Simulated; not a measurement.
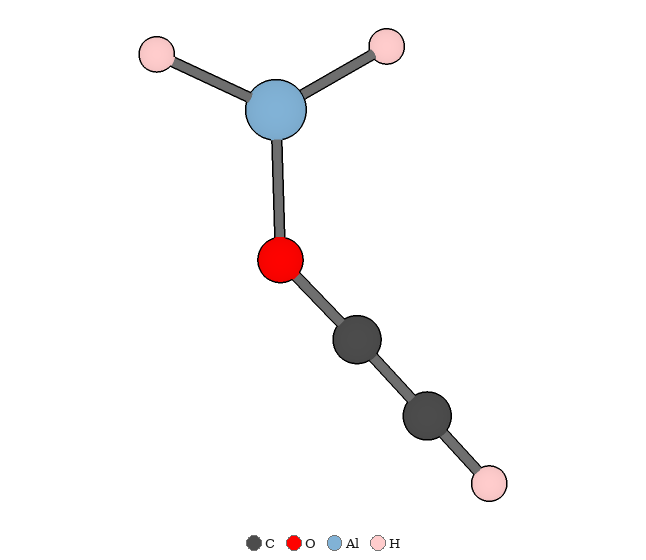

The picture shows a molecular structure as a ball-and-stick model.

The geometry was computed by an optimisation with PBE0-D4/def2-TZVP. No frequency run is at hand to confirm it as a minimum.

**Give the formula.**

C2H3AlO, 7 atoms: 2 carbon, 3 hydrogen, 1 aluminium and 1 oxygen.

**How many bonds of each kind are drawn?**

2 Al–H, 1 C–C, 1 C–O, 1 C–H, 1 Al–O. Sticks follow a distance rule.

**How many atoms are distinct by symmetry?**

7: 1 C, 1 C, 1 O, 1 Al, 1 H, 1 H, 1 H.

More results for the same structure follow; atom numbers are the same in all pictures, views and colours differ.

## Geometry

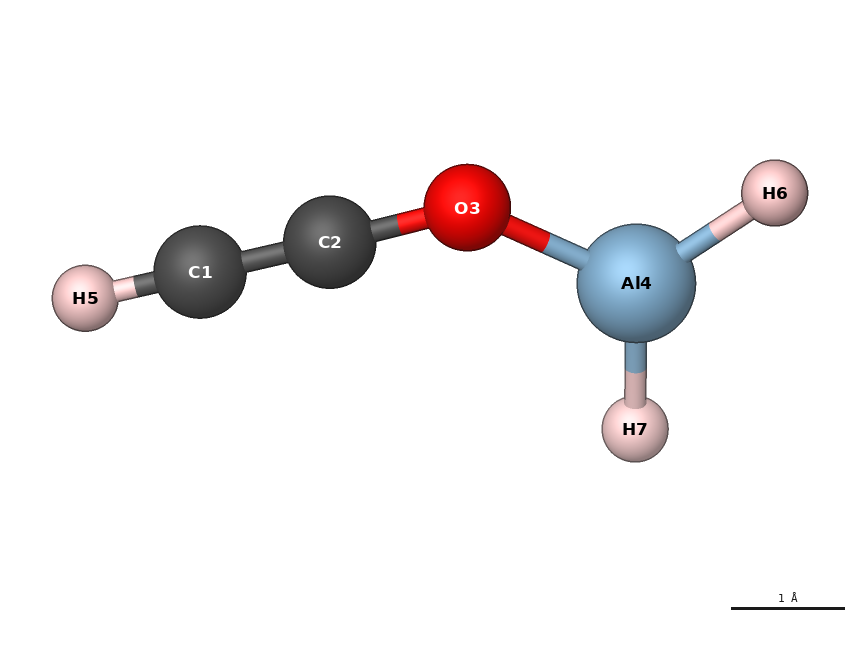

No frequency run is at hand to confirm it as a minimum.

**Describe the coordination of atom 4.**

Al4 has 3 neighbours (O3 at 1.72, H6 at 1.57, H7 at 1.57 Å); the arrangement is trigonal planar.

**What is the geometry at O3?**

O3 has 2 neighbours (C2 at 1.28, Al4 at 1.72 Å); the arrangement is bent.

**How are the neighbours of atom 2 arranged?**

C2 has 2 neighbours (C1 at 1.20, O3 at 1.28 Å); the arrangement is linear.

**What is the geometry at C1?**

C1 has 2 neighbours (C2 at 1.20, H5 at 1.06 Å); the arrangement is linear.

## Electronic properties

No frequency run is at hand to confirm it as a minimum. Properties computed with RKS r2SCAN-D4/def2-TZVPP.

**What is the dispersion correction?**

−2.6 kJ/mol.

## Charges

The questions are on Mulliken charges. No frequency run is at hand to confirm it as a minimum. Method: RKS PBE0-D4/def2-TZVP.

Give the Mulliken charges atom by atom.

| atom | value (e) |
| --- | --- |
| C1 | −0.40 |
| C2 | 0.25 |
| O3 | −0.31 |
| Al4 | 0.43 |
| H5 | 0.17 |
| H6 | −0.07 |
| H7 | −0.07 |

## Dipole moment

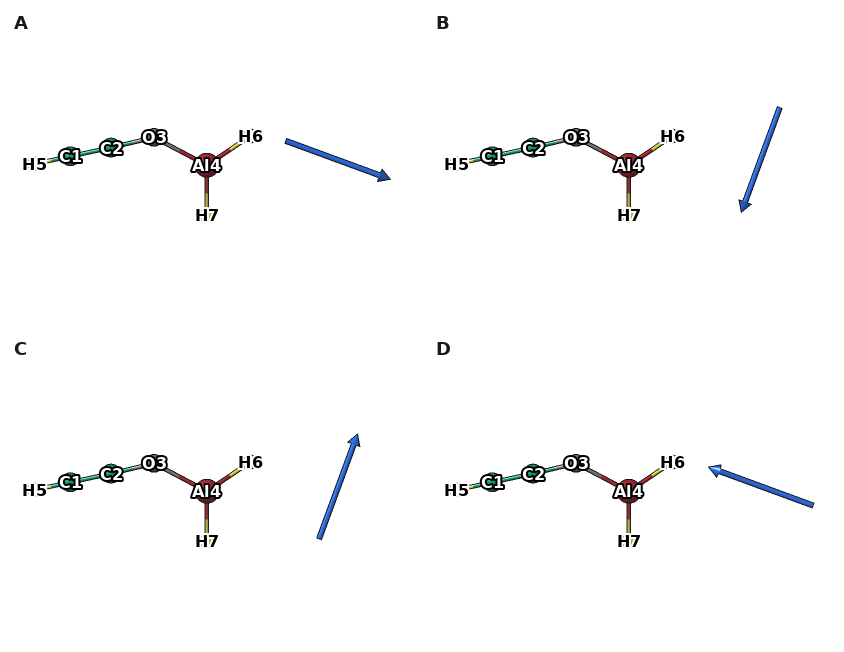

The same molecule four times, each with an arrow. No frequency run is at hand to confirm it as a minimum. Properties computed with RKS PBE0-D4/def2-TZVP.

**Which arrow points along the dipole moment, from the negative to the positive end?**

A. The dipole moment is 1.96 D; it points from the side of H5 to the side of H6 (the outermost atoms at the two ends).

Mulliken values depend strongly on the basis set and can even reverse the polarity of a bond.

Wall times with 7 atoms in the input: r2SCAN-D4/def2-TZVPP, 4.2 s; PBE0-D4/def2-TZVP, 29 s. They ran on 2 threads of Arm Neoverse V1. Launch command: `dft run in.yaml --threads 2 --pin off --events-out ev --progress --plain --max-ram 4352MiB`. This isn't a like-for-like benchmark. The hosts were shared, and the program was a development build.
